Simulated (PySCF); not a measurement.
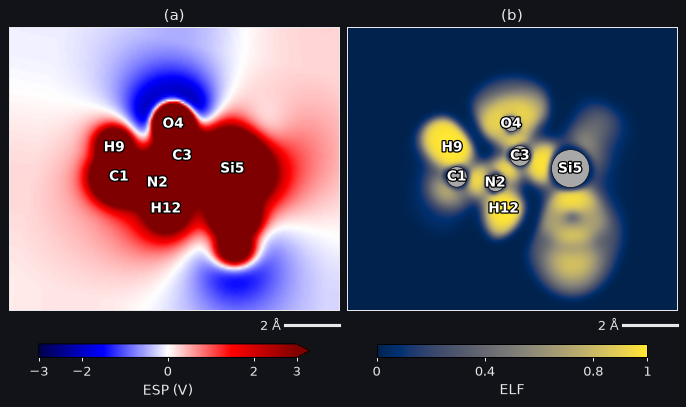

*C$_{3}$H$_{7}$N$_{3}$OSi. (a) electrostatic potential; (b) ELF on the plane of atoms C1, N2 and H12. Grey discs cover the atomic cores in the ELF map.*

Geometry: GFN2-xTB.

All numbers below come from CAM-B3LYP/def2-SVPD, SCF density, gas phase in PySCF.

Input file:

```
{"job": {"kind": "uv", "xc": "CAM-B3LYP", "basis": "def2-SVPD", "nstates": 8, "ntriplets": 3}, "charge": 0, "multiplicity": 1}
C      2.548744    -0.253930    -0.614140
N      1.110436    -0.368494    -0.539373
C      0.402542    -0.068353     0.567076
O      0.927494     0.298541     1.606520
Si    -1.504207    -0.263265     0.496322
N     -2.106064     1.184455     1.179154
C     -1.970166    -0.290685    -1.315707
N     -2.198813    -0.341620    -2.437813
H      2.903198     0.031022     0.375431
H      2.994674    -1.208108    -0.900855
H      2.839755     0.510323    -1.337559
H      0.620303    -0.622548    -1.382684
H     -1.925272    -1.556052     1.049386
H     -3.091019     1.330496     1.332250
H     -1.556018     1.626206     1.900079
```

Run with:

```sh
OMP_NUM_THREADS=1 python probes_run.py task.json out
```

### Read the bonding off the picture.

The plane passes through C, N, O, Si and H nuclei.
C–O (1.22 Å): the ELF peaks at about 0.85 between the atoms; a short, multiple covalent bond.
N–H (1.01 Å): the ELF climbs to about 1 towards the hydrogen, as it does in any bond to H (a covalent bond by its length).
C–Si (1.92 Å): the ELF peaks at about 1 between the atoms, as expected for a covalent bond.
C–H (1.09 Å): the ELF climbs to about 1 towards the hydrogen (a covalent bond by its length).
The ELF also peaks beside N8 and O4, away from the bonds: lone-pair regions.
Outside the dense part of the molecule the potential is most negative (−2.0 V) near O4.

Timing: the TDDFT CAM-B3LYP/def2-SVPD run behind this (15 atoms in its input) took 2 min (wall time) on one thread of Arm Neoverse N1, with a peak memory of 1 GiB. The host was shared with other jobs, which can slow a run.
